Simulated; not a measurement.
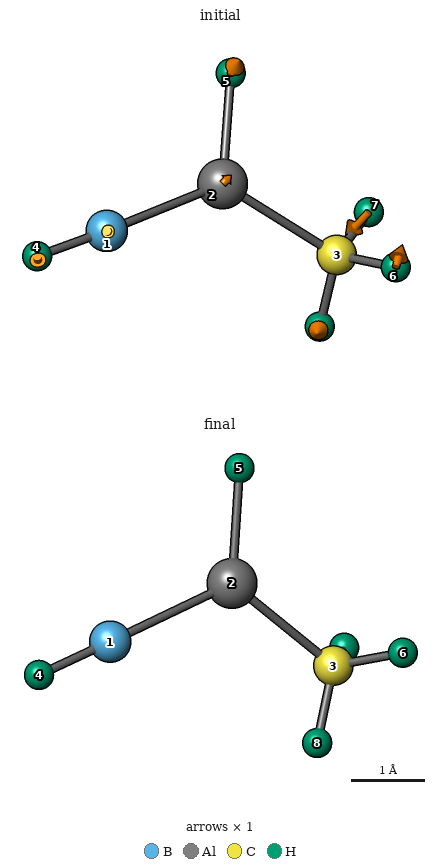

The structure of CH5AlB (multiplicity 2) before (top) and after (bottom) a relaxation, at one scale. The orange arrows give the displacements, at their true length.

A ball-and-stick model, seen at a tilt.

These are results of UKS PBE0-D4/def2-TZVP, not measurements.

Input
```yaml
crystal:
  periodic: [false, false, false]
  atoms:
    - {symbol: B, position_ang: [-1.914300, 0.775680, -1.103250]}
    - {symbol: Al, position_ang: [-0.005020, 0.524530, -0.497820]}
    - {symbol: C, position_ang: [0.799480, -0.703600, 0.859410]}
    - {symbol: H, position_ang: [-2.995940, 0.906140, -1.512600]}
    - {symbol: H, position_ang: [1.135140, 1.379170, -1.165040]}
    - {symbol: H, position_ang: [0.747750, -0.335220, 1.892840]}
    - {symbol: H, position_ang: [1.871220, -0.835090, 0.644750]}
    - {symbol: H, position_ang: [0.361660, -1.711610, 0.881710]}
basis:
  gaussian: {orbitals: def2-TZVP}
magnetization: {spin_polarized: true, initial_magnetization: 1}
hamiltonian: {xc: pbe0, dispersion: d4}
relax: {f_tol: 0.005, max_steps: 200}
```

Launched with:
```bash
dft run in.yaml --threads 2 --pin off --events-out ev --progress --plain --max-ram 4352MiB
```

Q: Summarise the run.

A: The largest move after the best rigid fit is that of H7, 0.56 Å. By element the largest moves are H 0.56 Å, B 0.20 Å, Al 0.19 Å, C 0.05 Å. Near-neighbour distances that change, for instance: Al2–C3 1.999 → 1.958 Å, B1–H4 1.164 → 1.189 Å, B1–Al2 2.019 → 2.042 Å, Al2–H5 1.573 → 1.592 Å. Among the angles between lasting bonds that change: C3–Al2–H5 109.3° → 122.3°, B1–Al2–C3 131.3° → 121.5°, Al2–C3–H6 114.4° → 110.4°. Among other motions, groups turn about Al2–C3 by about 40°. The energy falls by 11.6 kJ/mol in 18 accepted moves (21 points after the start). The largest force component goes from 0.85 to 0.0035 eV/Å. The line search rejected the trial steps at points 3, 10, 17 of the run, counted from 0. Cost: 2.1 min on 2 threads of Intel Xeon Platinum 8175M @ 2.50GHz, with other jobs on the host.
